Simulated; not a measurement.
# Caesium, fcc: r²SCAN0 after r²SCAN

Aim: see what exact exchange does to the levels, and what it costs. Spin polarisation is left out. The cell comes from an earlier r²SCAN relaxation. Exact exchange is dear, so the k-mesh is coarse, and r²SCAN is run on the same mesh for comparison.

Method: DFT, plane waves (500 eV) with PBE-made PAW files, scalar-relativistic; functionals as named at each step.

## 1. The system as given

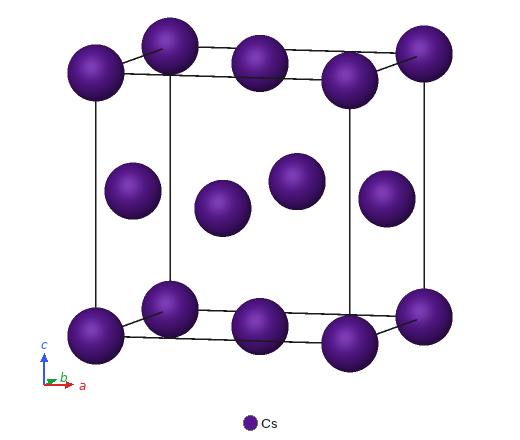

The structure, seen slightly off an axis (caesium purple). The conventional cell is drawn; the run uses a primitive one. Any atoms on the faces are drawn again on the opposite ones.

As a file:

```
CELL_PARAMETERS angstrom
0.00000 3.95362 3.95362
3.95362 0.00000 3.95362
3.95362 3.95362 0.00000
ATOMIC_POSITIONS crystal
Cs 0.00000 0.00000 0.00000
```

## 2. r²SCAN, coarse mesh

The run with r²SCAN.

Contents of input.yaml:

```yaml
crystal:
  lattice:
    - [0.0, 3.9536154655, 3.9536154655]
    - [3.9536154655, 0.0, 3.9536154655]
    - [3.9536154655, 3.9536154655, 0.0]
  atoms:
    - { symbol: Cs, position: [0.0, 0.0, 0.0] }
hamiltonian:
  xc: r2scan
  pseudopotentials:
    kind: paw
    paw:
      Cs: "pseudopotentials/Cs.paw"
basis:
  ecutwfc: 500
  fft_grid_basis: typed
kpoints:
  mp_grid: { grid: [4, 4, 4], shift: [0, 0, 0] }
magnetization:
  spin_polarized: false
scf:
  occupations: { method: fermi_dirac, width: 0.1 }
```

The run is started by

```sh
$ dft run input.yaml --threads 4 --pin off --max-ram 8192MiB --backend cpu --events-out ev --progress --plain --runs-dir out
```

Log (excerpt; [...] marks lines left out):

```text
Warning: RAYON_NUM_THREADS=4 ignored (pool sized by the plan → 4); use --threads N
[...]
Pseudopotentials: kind: paw
Pseudopotential: Cs, paw, valence charge 9, recommended cutoff 500 eV (meta_gga), <dir>
Functional definition: r2SCAN
[...]
Crystal: 1 atoms, lattice volume = 123.599 Å³
Basis set: ecut = 500 eV, 3119 PW (Γ), exchange–correlation on 180×180×180 points (64 copies of the dense FFT grid, shifted against one another)
Bands: 9, of which v1, the nominal top of the filled ones, is band 5 counted from 1 (4 counted from 0)
Symmetry: 48 space group operations
Space group: Fm-3m (ITA 225), of the structure as read, at distance tolerance 5.0e-5 Å
k-points: 8 of 64
[...]
SCF iter   1: F=—  HF=-5685.911636 eV  |F-HF|=—  |Δ(HF+E_count)|=         —  Δρ=2.13e-3  dr2=6.46e-3  dr2_τ=1.66e-4  ethr=1.77e-3  ⟨swp⟩=6.1  Hψ=598  notcnv=0
[...]
SCF iter   6: F=-5685.914106 eV  HF=-5685.914106 eV  |F-HF|=9.47e-10  |Δ(HF+E_count)|=   8.11e-8  Δρ=8.14e-7  dr2=2.51e-9  dr2_τ=3.24e-11  ethr=2.80e-10  ⟨swp⟩=1.0  Hψ=221  notcnv=0
[...]
SCF converged after 6 iterations
Free energy (F): -5685.914106 eV
[...]
E sigma→0 (E₀):  -5685.886553 eV
Entropy (-TS):   -0.055106 eV (-55.106 meV/atom)
Fermi energy:    2.056403 eV
[...]
```

Wall time 3.6 s (4 threads of Arm Neoverse V1, shared host); peak memory 0.59 GiB.

## 3. r²SCAN0 on the coarse mesh

The run with r²SCAN0.

input.yaml: that of step 2 with these lines changed.

```diff
@@ -8,3 +8,3 @@
 hamiltonian:
-  xc: r2scan
+  xc: r2scan0
   pseudopotentials:
@@ -22 +22,6 @@
   occupations: { method: fermi_dirac, width: 0.1 }
+output:
+  write_density: true
+  write_potential: true
+  elf: true
+  volumetric_format: npy
```

The run is started by

```sh
$ dft run input.yaml --threads 4 --pin off --max-ram 8192MiB --backend cpu --events-out ev --progress --plain --runs-dir out
```

Log (excerpt; [...] marks lines left out):

```text
Warning: RAYON_NUM_THREADS=4 ignored (pool sized by the plan → 4); use --threads N
[...]
[... 2 set-up lines as earlier in the session ...]
Functional definition: r2SCAN0
[...]
Crystal: 1 atoms, lattice volume = 123.599 Å³
Basis set: ecut = 500 eV, 3119 PW (Γ), exchange–correlation on 180×180×180 points (64 copies of the dense FFT grid, shifted against one another)
Bands: 9, of which v1, the nominal top of the filled ones, is band 5 counted from 1 (4 counted from 0)
[... 2 set-up lines as earlier in the session ...]
k-points: 8 of 64
[...]
SCF iter   1: F=—  HF=-5685.912501 eV  |F-HF|=—  |Δ(HF+E_count)|=         —  Δρ=2.10e-3  dr2=6.69e-3  dr2_τ=1.70e-4  ethr=1.77e-3  ⟨swp⟩=14.5  Hψ=516  notcnv=1  reapply=1
[...]
Frozen-core exchange: fock
[...]
hybrid SCF converged: 2 outer / 12 inner (+7 warm-up), last move |dexx| = 2.61e-7 eV, tail = 6.38e-8 eV
Stability not checked: this state was not tested for a lower state beside it, because the functional holds exact exchange (a hybrid, or Hartree-Fock), whose exchange loop this test does not read (fock_operator; see scf.lower_state_search)
Free energy (F): -5686.161555 eV
Frozen-core exchange: fock
[...]
E sigma→0 (E₀):  -5686.146455 eV
Entropy (-TS):   -0.030201 eV (-30.201 meV/atom)
Fermi energy:    2.178238 eV
[...]
--- Band table (eV; the first three rows and the last of 8) ---
  k-point 0: bands = ["-25.0083", "-10.4950", "-10.4950", "-10.4950", "-0.3723", "5.3243", "5.3243"]
[...]
  guard bands above this table: 2 of the run's 9 bands. The solve was not asked for them (output.publish_guard_bands: true or output.eigenvalues: true publishes all)
```

Run time: 28 s. Hardware: 4 threads of Arm Neoverse V1, shared host; peak memory 2 GiB.

The maps below are laid out on this run's own conventional cell (a, b, c = 7.907, 7.907, 7.907 Å).

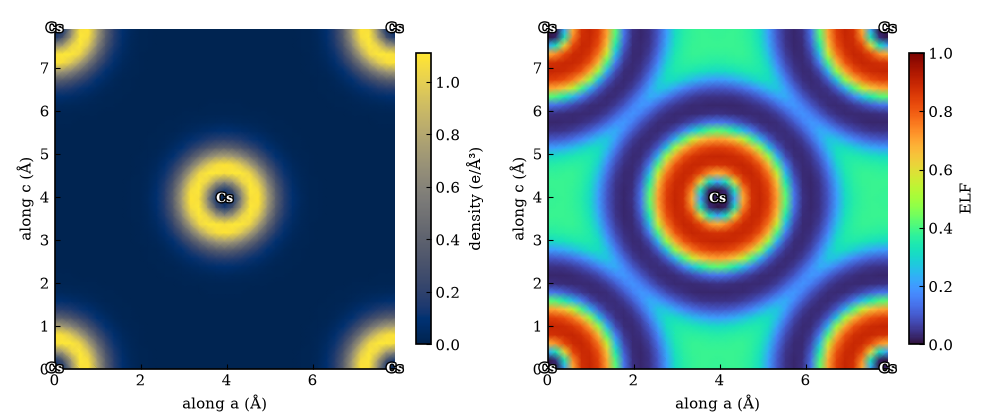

Density (left) and ELF (right) in a lattice plane of the grid's cell (edges 7.91 and 7.91 Å, at 0.000 of the third edge), which holds Cs. Only atoms in the plane are labelled. Both are smooth fields of the valence electrons: close to the nuclei they are not physical.

## 4. The functionals compared

| functional | gap on the mesh | Fermi energy (eV) | SCF cycles | exchange loops | CPU time |
| --- | --- | --- | --- | --- | --- |
| r²SCAN | none (levels filled in part) | 2.056 | 6 | - | 8.7 s |
| r²SCAN0 | none (levels filled in part) | 2.178 | 19 | 2 | 92 s |

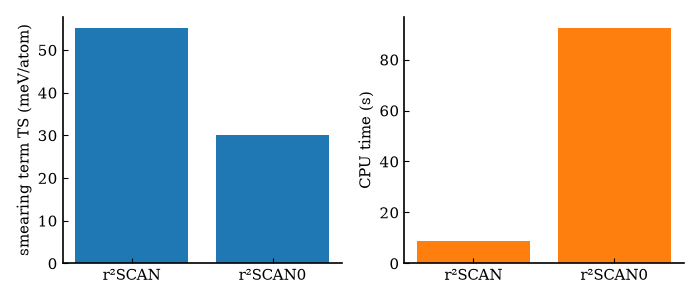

Smearing term and CPU time by functional.

## 5. Summary of results

```
                             quantity                         value
                          r²SCAN: gap  none (levels filled in part)
                         r²SCAN0: gap  none (levels filled in part)
  r²SCAN0: SCF cycles, exchange loops                         19, 2
r²SCAN0: CPU time over that of r²SCAN                            11
             r²SCAN0: relative to bcc                  -20 meV/atom
```

**Reading.** Both r²SCAN and r²SCAN0 leave levels filled in part. r²SCAN0 cost 11 times the CPU time of r²SCAN. r²SCAN0 needed 2 outer loops of the exchange operator. To compare with dense-mesh energies, the change of r²SCAN from this mesh and smearing to its dense run (-36.0 meV/atom, from a run not shown) is added. Under r²SCAN0 it lies 20 meV/atom below bcc (computed apart in the same way); on such meshes a few tens of meV are uncertain for metals. The total energies in the logs cannot be compared from one functional to another.
